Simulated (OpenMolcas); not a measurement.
**C2H3N (SMILES C=C=N): CPF/MIDI (electric field -0.002 a.u., field axis x)**

What is the energy difference between two shapes of C2H3N at CPF/MIDI (electric field -0.002 a.u., field axis x)? 

The calculation is run with OpenMolcas 26.06.

## (1) Starting point

The species is C2H3N (6 atoms), meant as a singlet with charge 0. SMILES: `C=C=N`. Geometry: relaxed at GFN2-xTB.

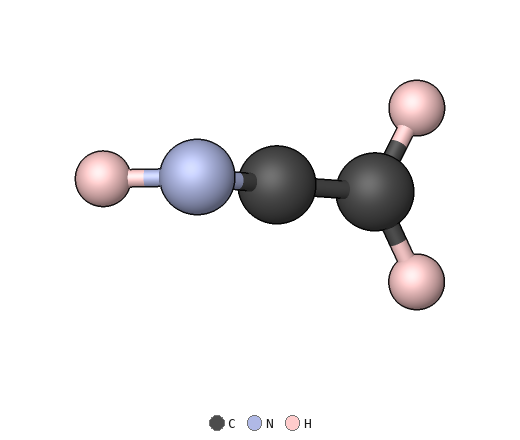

The structure, seen from a chosen angle (carbon dark grey, nitrogen light blue, hydrogen pink).

## (2) The energy at CPF/MIDI (electric field -0.002 a.u., field axis x)

Contents of coord.xyz:

```xyz
6

C     -0.747400    -0.027890    -0.624830
C      0.203230     0.067980     0.247860
N      0.983050     0.291740     1.148490
H     -0.749950     0.579200    -1.510580
H     -1.556520    -0.721230    -0.493090
H      1.867590    -0.189800     1.232160
```

Contents of run.inp:

```
* C2H3N CPF
&GATEWAY
BasLib = $CurrDir
Coord = coord.xyz
Basis = MIDI
Group = NoSym
&SEWARD
&FFPT
Dipole
X 0.002
&SCF
PrOrbitals = 1 1
&MOTRA
Frozen = 3
&GUGA
Electrons = 16
Spin = 1
Inactive = 8
Active = 0
CIAll = 1
&CPF
CPF
```

The basis set MIDI is read from a file made from the Basis Set Exchange's data (not shown).

Started as:

```sh
$ export MOLCAS_MEM=1860
$ pymolcas run.inp > run.log
```

Standard output:

```text
--- Start Module: gateway ---
[...]
--- Stop Module: gateway /rc=_RC_ALL_IS_WELL_ ---
[...]
      Basis functions           33
[...]
       Convergence after  12 Iterations
[...]
::    Total SCF energy                               -131.0734981123
[...]
      Total spin, S                                     0.0000000000
[...]
      *** WARNING: Default frozen orbitals is overwritten by user input.
      *** Default values:   3
[...]
--- Start Module: guga ---
[...]
--- Stop Module: guga /rc=_RC_ALL_IS_WELL_ ---
--- Start Module: cpf ---
[...]
      Active orbitals                            0       0
[...]
      Spin quantum number                      0.0
[...]
     FINAL CPF ENERGY         -131.37957703
     FINAL CORRELATION ENERGY   -0.30607891  REFERENCE ENERGY    -131.07349811
[...]
      Total electronic charge=   22.000000
      Total            charge=    0.000000
[...]
      Dipole Moment (debye):
      Origin of the operator (angstrom)=    0.1656    0.1032    0.2628
                   X=  8.9449E-01               Y= -1.1315E+00               Z= -6.8127E-01           Total=  1.5952E+00
      Quadrupole Moment (debye*angstrom):
[...]
--- Stop Module: cpf /rc=_RC_ALL_IS_WELL_ ---
[...]
```

Run time: 2.1 s. Hardware: 1 thread of Arm Neoverse V1, shared host; peak memory 0.37 GiB.

## (3) The distorted shape, same level

Contents of coord.xyz:

```xyz
6

C     -0.977027     0.112986    -0.635855
C      0.118838     0.013665     0.201468
N      1.094667     0.375484     1.121115
H     -0.572528     0.562508    -1.482345
H     -1.629984    -0.854679    -0.482710
H      1.642022    -0.048874     1.208712
```

Contents of run.input:

```
>>> EXPORT MOLCAS_PRINT=2

&GATEWAY
  BasLib=$CurrDir
  Coord=coord.xyz
  Basis=MIDI
  Group=NoSym

&SEWARD

&FFPT
  Dipole
  X 0.002

&SCF
  PrOrbitals=1 1

&MOTRA
  Frozen=3

&GUGA
  Electrons=16
  Spin=1
  Inactive=8
  Active=0
  CIAll=1

&CPF
  CPF
```

The basis set MIDI is read from a file made from the Basis Set Exchange's data (not shown).

Started as:

```sh
$ export MOLCAS_MEM=1860
$ pymolcas run.input > run.log
```

Standard output:

```text
--- Start Module: gateway ---
[...]
--- Stop Module: gateway /rc=_RC_ALL_IS_WELL_ ---
[...]
      Basis functions           33
[...]
       Convergence after  14 Iterations
[...]
::    Total SCF energy                               -130.8135404021
[...]
      Total spin, S                                     0.0000000000
[...]
      *** WARNING: Default frozen orbitals is overwritten by user input.
      *** Default values:   3
[...]
--- Start Module: guga ---
[...]
--- Stop Module: guga /rc=_RC_ALL_IS_WELL_ ---
--- Start Module: cpf ---
[...]
      Active orbitals                            0       0
[...]
      Spin quantum number                      0.0
[...]
     FINAL CPF ENERGY         -131.14153577
     FINAL CORRELATION ENERGY   -0.32799537  REFERENCE ENERGY    -130.81354040
[...]
      Total electronic charge=   22.000000
      Total            charge=    0.000000
[...]
      Dipole Moment (debye):
      Origin of the operator (angstrom)=    0.1088    0.1568    0.2370
                   X=  6.8569E-01               Y= -1.6619E+00               Z= -1.0146E+00           Total=  2.0643E+00
      Quadrupole Moment (debye*angstrom):
[...]
--- Stop Module: cpf /rc=_RC_ALL_IS_WELL_ ---
[...]
```

Run time: 2.2 s. Hardware: 1 thread of Arm Neoverse V1, shared host; peak memory 0.37 GiB.

## (4) Summary of results

At CPF/MIDI (electric field -0.002 a.u., field axis x), 3 core orbitals frozen:

```
                                                    quantity          value
                                   first shape: total energy  -131.37958 Eh
             first shape: dipole moment (mean-field density)         1.87 D
          first shape: HOMO–LUMO gap (Hartree–Fock orbitals)       13.92 eV
    first shape: correlation energy (3 core orbitals frozen)     -306.1 mEh
                               distorted shape: total energy  -131.14154 Eh
         distorted shape: dipole moment (mean-field density)         2.73 D
      distorted shape: HOMO–LUMO gap (Hartree–Fock orbitals)       12.94 eV
distorted shape: correlation energy (3 core orbitals frozen)     -328.0 mEh
                      energy change with the atoms displaced       6.477 eV
```

**Reading.** With the atoms displaced the energy rises by 6.48 eV (149 kcal/mol). The first shape isn't relaxed at this level, so the change isn't measured from a minimum. Mulliken charges (distorted shape) of the mean-field density run from -0.38 on N3 to +0.25 on H5; they depend strongly on the basis.
